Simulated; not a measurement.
# SVWN5/cc-pVDZ run of C5H6 (pent-3-en-1-yne)

What is the electronic atomisation energy of C5H6 (pent-3-en-1-yne) at SVWN5/cc-pVDZ? 

The results are computed with an electronic-structure code.

**1. The structure to begin with**

The species is C5H6 (11 atoms), typed as a singlet with charge 0. SMILES: `C#CC=CC`. The shape is that of a PBE0-D4/def2-TZVP optimisation.

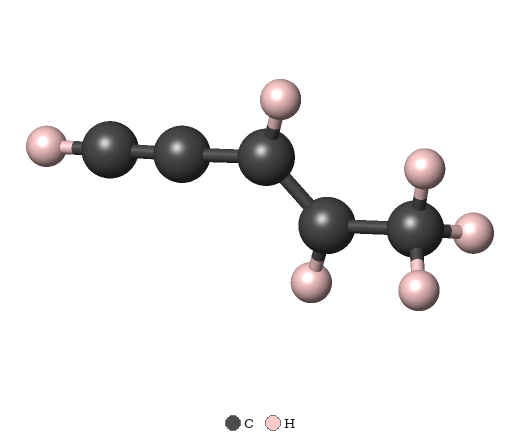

The structure, seen from a chosen angle (carbon dark grey, hydrogen pink).

**2. The energy at SVWN5/cc-pVDZ**

run.yaml

```yaml
crystal:
  periodic: [false, false, false]
  atoms:
    - {symbol: C, position_ang: [-1.516600, 1.700600, 2.003600]}
    - {symbol: C, position_ang: [-0.739100, 1.143700, 1.272900]}
    - {symbol: C, position_ang: [0.204200, 0.511000, 0.426200]}
    - {symbol: C, position_ang: [-0.092900, -0.483100, -0.413900]}
    - {symbol: C, position_ang: [0.889700, -1.151100, -1.304600]}
    - {symbol: H, position_ang: [-2.210500, 2.187700, 2.646400]}
    - {symbol: H, position_ang: [1.227200, 0.877200, 0.483800]}
    - {symbol: H, position_ang: [-1.121000, -0.834000, -0.456000]}
    - {symbol: H, position_ang: [1.889700, -0.729500, -1.189400]}
    - {symbol: H, position_ang: [0.593600, -1.055200, -2.354300]}
    - {symbol: H, position_ang: [0.941200, -2.224300, -1.094000]}
basis:
  gaussian: {orbitals: cc-pVDZ}
hamiltonian: {xc: {name: SVWN5}}
accuracy: high
output: {orbitals: {seedname: orbitals}}
```

Command:

```bash
$ dft run run.yaml --threads 1 --pin off --max-ram 3480MiB --events-out events.jsonl --progress --plain --runs-dir runs
```

Log:

```text
Warning: RAYON_NUM_THREADS=1 ignored (pool sized by the plan → 1); use --threads N
Functional definition: SVWN5
  name "SVWN5"
  exchange = slater_x
  correlation = vwn5_c
2328 factors; integrals over basis functions are off by at most 6.5e-9 eV
mean field evaluation 1: about -5219.4013 eV, gradient 6.3e1 eV
mean field evaluation 2: about -5212.0445 eV, gradient 8.2e1 eV
mean field evaluation 4: about -5230.5265 eV, gradient 9.1e0 eV
mean field evaluation 8: about -5230.7275 eV, gradient 4.1e-1 eV
mean field evaluation 16: about -5230.7280 eV, gradient 5.0e-6 eV
mean field -5230.72795775 eV, -192.2257069326 hartree, gradient 6.9e-8 eV, S^2 0.000000; 0 other end points of the search recorded, 0 dependent functions left out
reference -5230.72796117 eV, -192.2257070584 hartree; 18, 18 occupied and 82, 82 virtual orbitals, 2328 factors
Total energy: -5230.72796117 eV, -192.2257070584 hartree
```

It took 2.6 s on 1 thread of Intel Xeon 6975P-C (Granite Rapids), shared host; peak memory 0.29 GiB.

**3. The C atom at the same level**

in.yaml

```yaml
crystal:
  periodic: [false, false, false]
  atoms:
    - symbol: C
      position_ang: [0.000000, 0.000000, 0.000000]
basis:
  gaussian:
    orbitals: cc-pVDZ
magnetization:
  spin_polarized: true
  initial_magnetization: 2
hamiltonian:
  xc: {name: SVWN5}
accuracy: high
```

Run the same way, it converges to -37.45778 Eh (log not shown).

**4. The H atom, same level**

job.yaml

```yaml
crystal:
  periodic: [false, false, false]
  atoms:
    - {symbol: H, position_ang: [0.000000, 0.000000, 0.000000]}
basis:
  gaussian: {orbitals: cc-pVDZ}
accuracy: high
hamiltonian: {xc: {name: SVWN5}}
magnetization: {spin_polarized: true, initial_magnetization: 1}
```

Run the same way, it converges to -0.47747 Eh (log not shown).

**5. Results**

Level: SVWN5/cc-pVDZ.

| quantity | value |
| --- | --- |
| molecule: total energy | -192.22571 Eh |
| molecule: HOMO energy | -5.75 eV |
| molecule: LUMO energy | -1.57 eV |
| molecule: HOMO–LUMO gap | 4.17 eV |
| C atom: total energy | -37.45778 Eh |
| C atom: ⟨S²⟩ | 2.002 |
| H atom: total energy | -0.47747 Eh |
| H atom: ⟨S²⟩ | 0.750 |
| electronic atomisation energy | 56.382 eV |

What this shows: Taking the molecule apart into free atoms costs 56.38 eV (1300 kcal/mol), before zero-point energy and without spin-orbit coupling.
